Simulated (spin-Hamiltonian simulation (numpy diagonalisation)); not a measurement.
# A muon bound to an electron: polarisation and precession

Computed from the exact levels of a muon and an electron spin that couple to one another. The muon's hyperfine coupling is 6030 MHz along its axis and 3030 MHz across it; the field makes 35.3° with the axis. In the right-hand plot larger points have a larger amplitude, and those under 0.02 are left out.

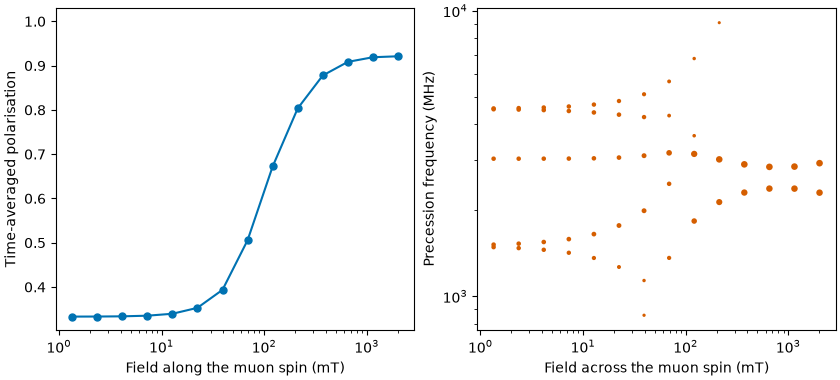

At the lowest field the muon keeps 33 % of its polarisation on average; at 2015 mT along its spin it keeps 92 %. At 2015 mT across the spin two frequencies remain, 2304.0 and 2922.6 MHz. Their sum, 5227 MHz, is close to the coupling for this field direction, √(A∥² cos²θ + A⊥² sin²θ) = 5224 MHz.
